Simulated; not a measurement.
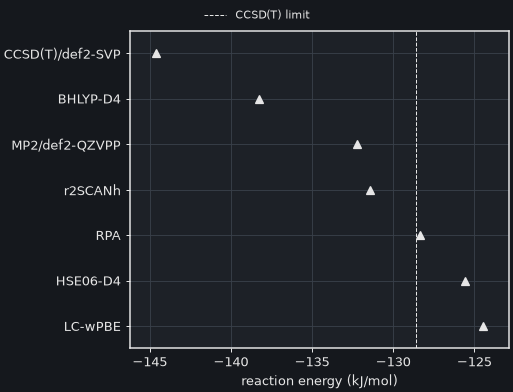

Electronic reaction energy of CH₃ClGe ([CH3][Ge][Cl]) [singlet] + SiH₄O (O[SiH3]) → GeSiH₃OCl ([SiH3][O][Ge][Cl]) [singlet] + CH₄ (C) (SMILES in brackets) at several levels (functionals in def2-TZVPP unless a basis is named), isolated molecules at PBE0-D4 triple-zeta geometries, minima by their frequencies, no zero-point or thermal terms. The line is frozen-core CCSD(T) at the basis limit (MP2 extrapolated from triple and quadruple zeta, plus CCSD(T) less MP2 in a smaller set). RPA holds a correlation term that converges slowly with the basis, so part of the distance to the limit is basis error. No dispersion term is added to r2SCANh and LC-wPBE. The distance of CCSD(T)/def2-SVP and MP2/def2-QZVPP to the limit includes basis error.

Q: Which level comes closest to the line (CCSD(T) limit), and which misses most?

A: Closest RPA (−128.4 kJ/mol), against −128.6 kJ/mol; farthest CCSD(T)/def2-SVP (−144.6 kJ/mol).

Q: What range do the values span, the line included?

A: From −144.6 kJ/mol (CCSD(T)/def2-SVP) to −124.5 kJ/mol (LC-wPBE).

Note: no scalar relativity up to krypton; outer-core shells are correlated without core-valence functions, which makes the correlated values less sure; one conformer of each flexible molecule.
